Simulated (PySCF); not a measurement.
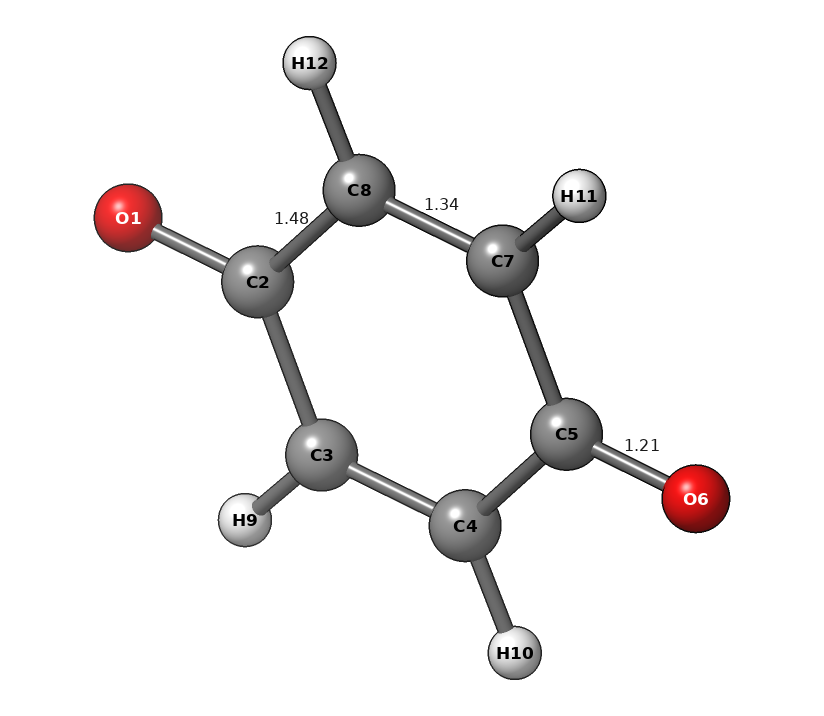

Bond lengths are marked in Å; every bond is drawn as one stick. The computed structure is the end point of a PBE0-D3(BJ)/def2-SVP optimisation. No frequency run is at hand to confirm it as a minimum.

Which of the marked bonds are single, double, triple or aromatic?

Answer. C2–C8 single; C5–O6 double; C7–C8 double.

Give the structure as SMILES.

Answer. O=C1C=CC(=O)C=C1

Cost: the PBE0-D3(BJ)/def2-SVP geometry optimisation behind this (12 atoms in its input) took 25 s (wall time) on one thread (processor not recorded).
